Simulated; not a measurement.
# NaI (model cell, started as CsCl type): following an unstable mode, part 3 of 3

Wanted: the energy along a soft mode of NaI (model cell, started as CsCl type) and the structure at the end.

DFT PBEsol, scalar-relativistic, plane waves, PAW.

So far. Step 5 (Energy along the mode, all amplitudes (two of the runs …): The lowest of the steps tried is the last one, at 0.6 Å, 41.5 meV/atom below the parent; the bottom of the well need not coincide with a step. Step 7 (The new phase in its own primitive cell): The largest force component left is 0.13 meV/Å and the pressure is 0.000 GPa, within the tolerances set. The cell now holds 33.95 Å³/atom. The relaxed cell has a = 5.573, c = 4.372 Å (conventional setting).

The structure was built from a prototype and need not be the compound's stable phase.

## (8) Modes of the new phase, k-mesh 4×4×6

A relaxed structure may still be a saddle point, so its zone-centre modes are computed. The response to a homogeneous field gives the Born charges and the dielectric tensor, and its change with displacement the Raman tensors.

input.yaml

```yaml
crystal:
  lattice:
    - [5.5727499761, 0.0, 0.0]
    - [0.0, 5.5727499761, 0.0]
    - [0.0, 0.0, 4.3722106501]
  atoms:
    - { symbol: Na, position: [0.5, 0.5, 0.0] }
    - { symbol: Na, position: [0.0, 0.0, 0.0] }
    - { symbol: I, position: [0.0, 0.5, 0.3182964184] }
    - { symbol: I, position: [0.5, 0.0, 0.6817035816] }
kpoints:
  mp_grid: { grid: [4, 4, 6] }
hamiltonian:
  xc: pbesol
scf:
  occupations: { method: fixed }
output:
  eigenvalues: true
phonons:
  method: dfpt
  dielectric: true
  rigid_motions: translations
  raman: true
```

Started as:

```
dft run input.yaml --threads 4 --pin off --max-ram 7168MiB --backend cpu --events-out ev --progress --plain --runs-dir out
```

Numbers of over 12 decimals in the logs are rounded to 6 here.

Output:

```text
[...]
Crystal: 4 atoms, lattice volume = 135.781 Å³
Basis set: ecut = 420 eV, 2659 PW (Γ), exchange–correlation on 80×80×60 points (8 copies of the dense FFT grid, shifted against one another)
Bands: 32, of which v1, the nominal top of the filled ones, is band 26 counted from 1 (25 counted from 0)
Symmetry: 16 space group operations
k-points: 42 of 96 (irreducible under 2 space group operations, time reversal used)
[...]
SCF iter   1: F=—  HF=-17821.052169 eV  |F-HF|=—  |Δ(HF+E_count)|=         —  Δρ=1.79e-3  dr2=2.28e-3  ethr=1.77e-3  ⟨swp⟩=5.1  Hψ=4639  notcnv=0  defer=164
[...]
SCF iter  10: F=-17821.049128 eV  HF=-17821.049128 eV  |F-HF|=0.00e0  |Δ(HF+E_count)|=    0.00e0  Δρ=4.14e-8  dr2=2.55e-12  ethr=1.00e-12  ⟨swp⟩=6.5  Hψ=5697  notcnv=0
SCF 1 converged in 10 iterations: F = -17821.049128 eV  dr2 = 2.55e-12
[...]
DFPT response loops at Γ: preconditioner auto → Resta (q_TF=auto, 2.325 Å⁻¹)  ε∞=4.4 (no band partly filled); β = 1.00, the filter's whole step (`scf.mixing.beta` (0.50) is not read by the response loops at its default; to damp them type it under 1.00, their step now; it binds the ground state too); Broyden in place of MSR1
── the response to a field inside a basis, on 6×6×8 k-points: an SCF that follows is theirs, and a resumed run solves both again ──
Bands: 27, of which v1, the nominal top of the filled ones, is band 26 counted from 1 (25 counted from 0)
k-points: 24
[...]
Eigensolver: Dense (24 Hₖ)
SCF iter   1: F=—  HF=-17821.039164 eV  |F-HF|=—  |Δ(HF+E_count)|=         —  Δρ=5.96e-5  dr2=9.62e-7  ethr=1.00e-1
[...]
SCF iter   5: F=-17821.039168 eV  HF=-17821.039168 eV  |F-HF|=1.46e-11  |Δ(HF+E_count)|=   1.56e-9  Δρ=1.33e-7  dr2=1.60e-11  ethr=1.39e-12
SCF 1 converged in 5 iterations: F = -17821.039168 eV  dr2 = 1.60e-11
[...]
WARN: field response: ε∞ stands inside a basis, on 6×6×8 points; the force constants stand on the 4×4×6 k-mesh, whose period is 12.94 times the interband length at k = (0.0000, 0.0000, 0.0000), direct gap 3.098 eV, under 14: take them and everything formed from them as unconverged, and compare with a denser kpoints.mp_grid
SCF converged after 10 iterations
Free energy (F): -17821.049128 eV
[...]
Internal energy: -17821.049128 eV  (E = F + TS)
E sigma→0 (E₀):  -17821.049128 eV
Fermi energy:    3.220816 eV
[...]
--- Band table (eV; the first three rows and the last of 42) ---
  k-point 0: bands = [... 22 lower, 2.6704, 2.8664, 2.8664, 3.2208, 6.3190, 7.0634, 8.7250, 9.7367, ... 2 higher]
  k-point 1: bands = [... 22 lower, 2.1744, 2.7237, 2.8272, 2.8272, 6.9386, 7.2708, 9.5105, 9.9406, ... 2 higher]
  k-point 2: bands = [... 22 lower, 1.7140, 1.9614, 2.6860, 2.6860, 7.8553, 8.0234, 9.6840, 9.6840, ... 2 higher]
  k-point 41: bands = [... 22 lower, 1.4989, 1.4989, 2.3054, 2.3054, 8.7118, 8.7118, 10.2926, 10.2926, ... 2 higher]
--- Phonons (Γ-DFPT): 4 representative perturbations + reference, on 42 of 96 k-points (Σ response iterations 12) ---
  k mesh reduced under 2 symmetry operations, with k and −k counted as one. Each operation leaves every solved perturbation unchanged. A smaller set is not considered because the run solves the response to a homogeneous field
  ASR residual: 6.706e-5 → 0.000e0 eV/Å²; symmetrization residual: 9.562e-6 eV/Å²
  ASR residual per site (eV/Å²): 6.71e-5 6.71e-5 3.92e-5 3.92e-5
  Γ frequencies (cm⁻¹): 0.00 0.00 0.00 52.19 59.60 59.60 68.24 88.65 128.92 128.92 146.67 146.67
  ε∞ (high-frequency dielectric tensor):
        3.469439     0.000000     0.000000
        0.000000     3.469439     0.000000
        0.000000     0.000000     3.498651
  ε⁰ (static dielectric tensor: ions relaxed, cell fixed):
        6.774770    -0.000000     0.000000
       -0.000000     6.774770    -0.000000
        0.000000    -0.000000     9.472127
  ε⁰ − ε∞ (ionic part):
        3.305330    -0.000000     0.000000
       -0.000000     3.305330    -0.000000
        0.000000    -0.000000     5.973476
  softest optical mode at Γ: 52.19 cm⁻¹; the repairs (sum rule, projections) moved no ω² at Γ by more than (1.47 cm⁻¹)²
  Born effective charges Z* (e; rows j = field, columns β = displacement):
    site 0:
         1.21458    0.00000    0.00000
         0.00000    1.21458    0.00000
         0.00000    0.00000    1.12279
    site 1:
         1.21458    0.00000    0.00000
         0.00000    1.21458    0.00000
         0.00000    0.00000    1.12279
    site 2:
        -1.21458   -0.00000    0.00000
        -0.00000   -1.21458    0.00000
         0.00000    0.00000   -1.12279
    site 3:
        -1.21458   -0.00000    0.00000
        -0.00000   -1.21458    0.00000
         0.00000    0.00000   -1.12279
  Z* charge neutrality: 4.781e-4 e pre-enforcement
  solved inside a basis spanned on kpoints, on 6×6×8 k-points transformed towards the longest dipole: ε∞ is read to err by 8.3e-3, Z* by 1.8e-2 e (field_mesh: kpoints solves on kpoints); Z* is corrected for what the basis lacks
  Raman tensors (in the event stream and the table raman_tensors.tsv): an entry may err by 6.2e-3 Å², one of the second-order susceptibility by 1.8e-19 pm/V (basis, points and sum rule); their sum over the sites missed zero by 4.441e-16 Å² ahead of its enforcement
  optical modes at Γ without the LO–TO term, one row a degenerate level:
      ω (cm⁻¹)  modes    IR ((D/Å)²/amu)  static Raman (Å⁴/amu)  depolarisation
         52.19      1             0.0000                 7.1787           0.006
         59.60      2             0.0000                 2.0501           0.750
         68.24      1             0.0000                 1.0837           0.750
         88.65      1             2.9886                 0.0000               —
        128.92      2             6.9944                 0.0000               —
        146.67      2             0.0000                 4.2479           0.750
  optical modes at Γ + LO–TO along q̂ = [1.0000, 0.0000, 0.0000]:
      ω (cm⁻¹)  modes    IR ((D/Å)²/amu)  static Raman (Å⁴/amu)  depolarisation
         52.19      1             0.0000                 7.1787           0.006
         59.60      2             0.0000                 2.0501           0.750
         68.24      1             0.0000                 1.0837           0.750
         88.65      1             2.9886                 0.0000               —
        128.92      1             3.4972                 0.0000               —
        146.67      2             0.0000                 4.2479           0.750
        180.15      1             3.4972                 0.0000               —
  optical modes at Γ + LO–TO along q̂ = [0.0000, 1.0000, 0.0000]:
      ω (cm⁻¹)  modes    IR ((D/Å)²/amu)  static Raman (Å⁴/amu)  depolarisation
         52.19      1             0.0000                 7.1787           0.006
         59.60      2             0.0000                 2.0501           0.750
         68.24      1             0.0000                 1.0837           0.750
         88.65      1             2.9886                 0.0000               —
        128.92      1             3.4972                 0.0000               —
        146.67      2             0.0000                 4.2479           0.750
        180.15      1             3.4972                 0.0000               —
  optical modes at Γ + LO–TO along q̂ = [0.0000, 0.0000, 1.0000]:
      ω (cm⁻¹)  modes    IR ((D/Å)²/amu)  static Raman (Å⁴/amu)  depolarisation
         52.19      1             0.0000                 7.1787           0.006
         59.60      2             0.0000                 2.0501           0.750
         68.24      1             0.0000                 1.0837           0.750
        128.92      2             6.9944                 0.0000               —
        145.87      1             2.9886                 0.0000               —
        146.67      2             0.0000                 4.2479           0.750
```

It took 1.8 min on 4 threads of Intel Xeon Platinum 8375C at 2.90GHz (Ice Lake), shared host; peak memory 1.8 GiB.

This step gave:

- sum-rule residual before enforcement: 6.71e-5 eV/Å²
- miss of the charge sum rule: 4.78e-4 e
- estimated error of the dielectric tensor: 0.008258
- estimated error of the Born charges: 0.01795 e
- point group: 4/mmm
- highest optical mode at the zone centre (no LO-TO term): 146.7 cm⁻¹
- lowest optical zone-centre mode: 52.19 cm⁻¹
- mean high-frequency dielectric constant: 3.479
- largest Born charge (third of the trace): 1.184 e
- mean static dielectric constant: 7.674
- top of the zone-centre spectrum with the field: 180.2 cm⁻¹

Without the LO-TO term. Patterns of degenerate modes are one choice out of their space. The modes at Γ (shares of kinetic energy by element, %):

```csv
mode,frequency (cm⁻¹),symmetry,Na %,I %
1,0.0,acoustic,15,85
2,0.0,acoustic,15,85
3,0.0,acoustic,15,85
4,52.2,A1g,0,100
5,59.6,Eg,11,89
6,59.6,Eg,11,89
7,68.2,B1g,100,0
8,88.7,A2u,85,15
9,128.9,Eu,85,15
10,128.9,Eu,85,15
11,146.7,Eg,89,11
12,146.7,Eg,89,11
```

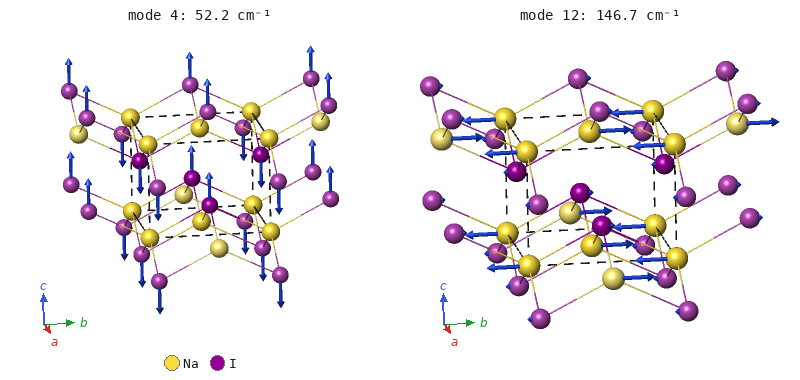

Displacement patterns of modes 4 and 12 at Γ; arrows are exaggerated. Some periodic images of atoms are drawn too.

Optical modes at the zone centre, without and with the macroscopic field of the longitudinal modes; each column is sorted by frequency, so a row need not hold one and the same mode. Modes with and without the field, by row:

```csv
rank among optical modes,no field (cm⁻¹),"q along (1, 0, 0) (cm⁻¹)","q along (0, 0, 1) (cm⁻¹)"
1,52.2,52.2,52.2
2,59.6,59.6,59.6
3,59.6,59.6,59.6
4,68.2,68.2,68.2
5,88.7,88.7,128.9
6,128.9,128.9,128.9
7,128.9,146.7,145.9
8,146.7,146.7,146.7
9,146.7,180.2,146.7
```

Born charge (rows field, columns displacement) (e), principal values of the symmetric part by kind of site:

```csv
atom,atoms with these values,low,middle,high,mean
Na1,2,1.12,1.21,1.21,1.18
I3,2,-1.21,-1.21,-1.12,-1.18
```

In full for Na1:

```
1.21 0.00 0.00
0.00 1.21 0.00
0.00 0.00 1.12
```

High-frequency dielectric tensor:

```
3.47 0.00 0.00
0.00 3.47 0.00
0.00 0.00 3.50
```

Static dielectric tensor (ions relaxed, fixed cell):

```
6.77 0.00 0.00
0.00 6.77 0.00
0.00 0.00 9.47
```

Transverse modes. Infrared lines, with heights relative to the strongest:

```csv
position (cm⁻¹),label,relative intensity
52,A1g,0.0
60,Eg,0.0
68,B1g,0.0
89,A2u,43
129,Eu,100
147,Eg,0.0
```

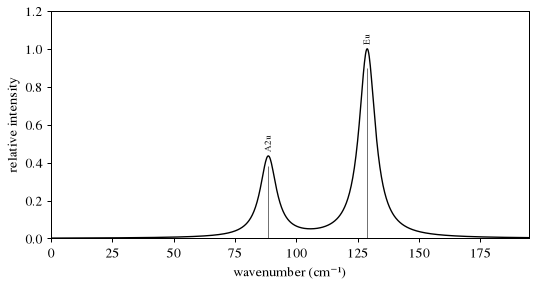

The infrared spectrum, broadened with Lorentzians of width 8 cm⁻¹; bars mark the lines.

Activity x (w_L - w)^4 (n + 1)/w, 532 nm, 300 K; modes without the macroscopic field alone. Raman lines, with heights relative to the strongest:

```csv
position (cm⁻¹),label,relative intensity
52,A1g,100
60,Eg,22
68,B1g,9.1
89,A2u,0.0
129,Eu,0.0
147,Eg,9.1
```

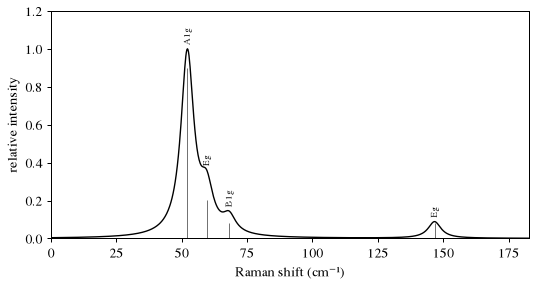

The Raman spectrum, broadened with Lorentzians of width 6 cm⁻¹; bars mark the lines.

Before it was imposed, the acoustic sum rule was missed by 6.7e-5 eV/Å² and the charge sum rule by 4.8e-4 e. Small misses are needed for a sound result but don't prove that mesh and cutoff are converged. The lowest optical mode is real, 52.2 cm⁻¹.

The log warns of the k mesh: “the force constants stand on the 4×4×6 k-mesh, whose period is 12.94 times the interband length at k = (0.0000, 0.0000, 0.0000), direct gap 3.098 eV, under 14: take them and everything formed from them as unconverged”.

## (9) What came out

| Item | Value |
| --- | --- |
| unstable mode of the parent | q = (0, -0.5, -0.5), 50i cm⁻¹ |
| depth at the lowest point sampled | 41.5 meV/atom |
| largest atomic shift at that point | 0.6 Å |
| space group reached (within 0.01 Å) | P4/nmm |
| energy gained over the parent (first relaxation, on the mesh of the frozen mode) | 58.4 meV/atom |
| volume per atom, phase reached | 33.9 Å³ |
| gap on the k-mesh, phase reached | 3.10 eV |
| lowest optical zone-centre mode, phase reached | 52.2 cm⁻¹ |
| highest optical mode at the zone centre (no LO-TO term), phase reached | 147 cm⁻¹ |

**Reading.** Along this mode the structure falls into P4/nmm, 58.4 meV/atom below the parent. At the parent's cell the well is 41.47 meV/atom deep on the steps tried, with its lowest point at a shift of 0.6 Å. That is the last step tried, so the steps alone don't bracket the bottom of the well. Relaxing atoms and cell changes the gain by +16.89 meV/atom against the lowest step (energies at zero smearing). The new phase has no imaginary mode at the zone centre of its cell; other wavevectors were not checked. Of the 2 patterns followed to their end from this parent, this one reaches the lowest energy. Each path keeps the symmetry of its pattern, so a lower phase may lie along a pattern not tried. With the field response the log warns that the k mesh is coarse for the force constants too, so the frequencies may not be converged. Spin-orbit coupling is left out, which can matter for the heavy elements here. The starting cell was built on a prototype and not taken from a measurement, so the phase need not exist.

[Logs are printed without paths, hosts, clocks, repeated set-up lines and the standing remarks that a program may print on its own settings, such as how far it seeks lower states.]

[Hosts, paths, dates, database ids (printed as entryN), source tags and the programs' standing remarks are cut or masked in the printed files.]
